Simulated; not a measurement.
C$_{3}$H$_{5}$NO: several calculations on one system

Part 1: Relaxation

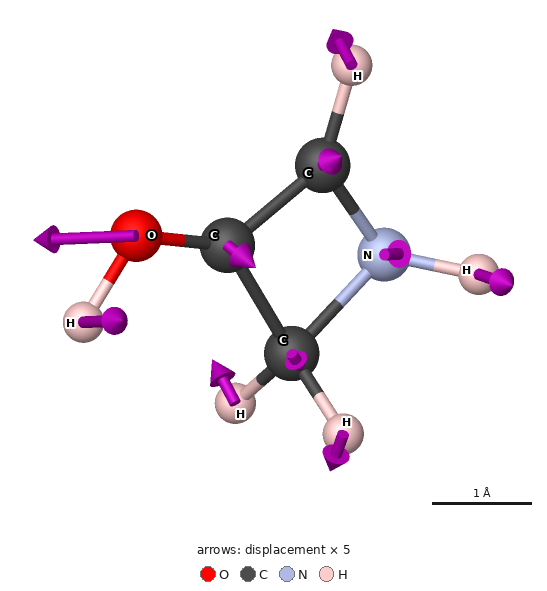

A relaxation of C$_{3}$H$_{5}$NO. The starting structure is drawn; purple arrows show the displacements, magnified 5 times. The two geometries are superimposed by the best rigid fit.

The picture is a ball-and-stick view, seen at a tilt.

The run was meant to prepare an end point of a later path (torsion) calculation, from a guessed geometry; whether the relaxed structure still is that end point isn't judged here.

These are results of RKS PBE/def2-SVP, not measurements.

Input
```yaml
crystal:
  periodic: [false, false, false]
  atoms:
    - { symbol: O, position_ang: [-0.7065, 1.2009, -1.3815] }
    - { symbol: C, position_ang: [-0.3114, 0.3321, -0.6209] }
    - { symbol: C, position_ang: [0.2383, -0.8823, -0.7556] }
    - { symbol: "N", position_ang: [0.4435, -1.1032, 0.545] }
    - { symbol: C, position_ang: [-0.0837, 0.1988, 0.8551] }
    - { symbol: H, position_ang: [-1.0893, 1.9986, -0.8548] }
    - { symbol: H, position_ang: [0.5661, -1.4535, -1.6292] }
    - { symbol: H, position_ang: [1.2948, -1.3845, 0.9483] }
    - { symbol: H, position_ang: [-0.968, 0.2112, 1.5561] }
    - { symbol: H, position_ang: [0.6993, 0.8307, 1.3404] }
basis:
  gaussian: { orbitals: def2-SVP }
hamiltonian:
  xc: pbe
relax:
  f_tol: 0.015
  max_steps: 40
```

Run as
```bash
dft run input.yaml --threads 2 --pin off --max-ram 3072MiB --backend cpu --events-out ev --progress --plain --runs-dir out
```

**What happened in the run?**

The energy falls by 1.156 eV in 11 accepted moves (12 points after the start). Largest force component: 8.1 eV/Å at the start, 0.014 eV/Å at the end. The line search rejected the trial step at point 3 of the run, counted from 0. The atom that moves furthest after the best rigid fit is O1 (0.24 Å). Largest moves by element: O 0.24 Å, H 0.23 Å, N 0.11 Å, C 0.09 Å. Near-neighbour distances that change, for instance: O1–C2 1.220 → 1.357 Å, C3–N4 1.335 → 1.447 Å, N4–C5 1.439 → 1.501 Å, O1–H6 1.030 → 0.975 Å. Bond angles that change, for instance: C3–N4–H8 125.5° → 113.8°, C5–N4–H8 119.2° → 112.5°, C2–C3–H7 132.6° → 137.4°. The run took 22 s on 2 threads of Intel(R) Xeon(R) Platinum 8488C (Sapphire Rapids), with other jobs on the host, peak memory 0.19 GiB.

Part 2: Relaxation

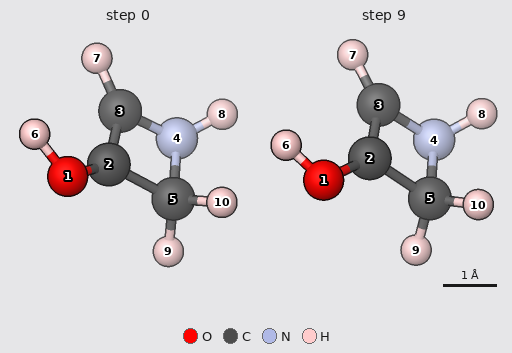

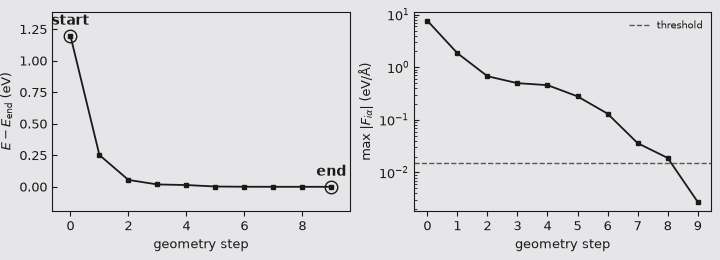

First and last geometry of a relaxation of C3H5NO, with the history of the run. The picture is a ball-and-stick view, seen from a free direction.

The run was meant to prepare an end point of a later path (torsion) calculation, from a guessed geometry; whether the relaxed structure still is that end point isn't judged here.

These are results of RKS PBE/def2-SVP, not measurements.

Input
```yaml
crystal:
  periodic: [false, false, false]
  atoms:
    - { symbol: O, position_ang: [-0.7065, 1.2009, -1.3815] }
    - { symbol: C, position_ang: [-0.3114, 0.3321, -0.6209] }
    - { symbol: C, position_ang: [-0.24047, 0.18178, 0.70856] }
    - { symbol: "N", position_ang: [0.22399, -1.06986, 0.69711] }
    - { symbol: C, position_ang: [0.16568, -1.08436, -0.74014] }
    - { symbol: H, position_ang: [-1.0893, 1.9986, -0.8548] }
    - { symbol: H, position_ang: [-0.5888, 0.79812, 1.54264] }
    - { symbol: H, position_ang: [-0.15646, -1.82393, 1.20023] }
    - { symbol: H, position_ang: [1.14177, -1.29861, -1.26443] }
    - { symbol: H, position_ang: [-0.54862, -1.86733, -1.09319] }
basis:
  gaussian: { orbitals: def2-SVP }
hamiltonian:
  xc: pbe
relax:
  f_tol: 0.015
  max_steps: 40
```

Run as
```bash
dft run input.yaml --threads 2 --pin off --max-ram 3072MiB --backend cpu --events-out ev --progress --plain --runs-dir out
```

Read the history and describe the run.

Answer. It converged. After 9 geometry steps the energy has fallen by 1.198 eV. The largest force component goes from 7.7 to 0.0027 eV/Å. The largest move after the best rigid fit is that of H6, 0.23 Å. By element the largest moves are H 0.23 Å, C 0.16 Å, N 0.14 Å, O 0.12 Å. Near-neighbour distances that change, for instance: O1–C2 1.220 → 1.353 Å, C3–N4 1.335 → 1.452 Å, N4–C5 1.439 → 1.507 Å, O1–H6 1.030 → 0.976 Å. Bond angles that change, for instance: C3–N4–H8 125.5° → 113.1°, O1–C2–C5 136.5° → 128.7°, C5–N4–H8 119.2° → 111.5°.

Part 3: Path

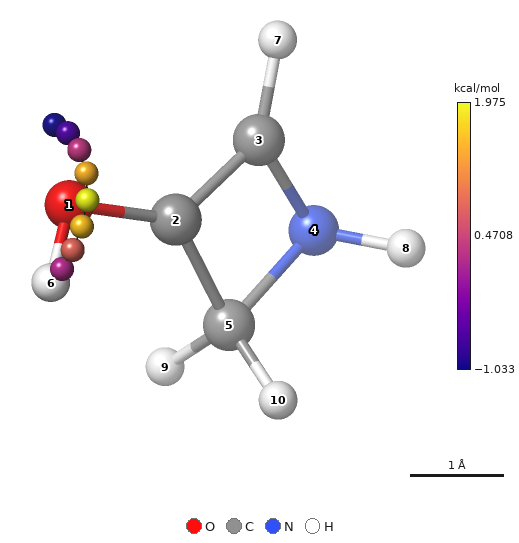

A nudged-elastic-band calculation for C3H5NO. Images are numbered from 0 (start) to 8 (end). The start is drawn whole; smaller spheres mark the moving atoms (H) in the later images, joined by lines and coloured by the energy of the image relative to the start. The picture is a ball-and-stick view, seen at a tilt.

Computed with RKS PBE/def2-SVP. Run with 7 movable images; climbing image; force threshold 0.05 eV/Å; iteration limit 60; starting path through a guess of the saddle point.

Q: What moves, how far, and at what cost in energy?

A: The motion is a rotation about the O1–C2 bond by about 155°. No bond forms or breaks between the ends. Bond angles that change up to the highest image, for instance: O1–C2–C3 134.0° → 136.9°, O1–C2–C5 133.8° → 131.2°. The highest point, image 4, lies 1.97 kcal/mol above the start and 3.01 kcal/mol above the end; the end is at −1.03 kcal/mol relative to the start. The band converged in 8 iterations. The largest component of the band force went from 26 to 0.015 eV/Å. The climbing image converged on the top of the path. Its vibrational analysis gives one imaginary mode (321i cm⁻¹), as a transition state must have.

Cost: 76 s on 2 threads of Intel(R) Xeon(R) Platinum 8488C (Sapphire Rapids) (shared host), peak memory 0.19 GiB.
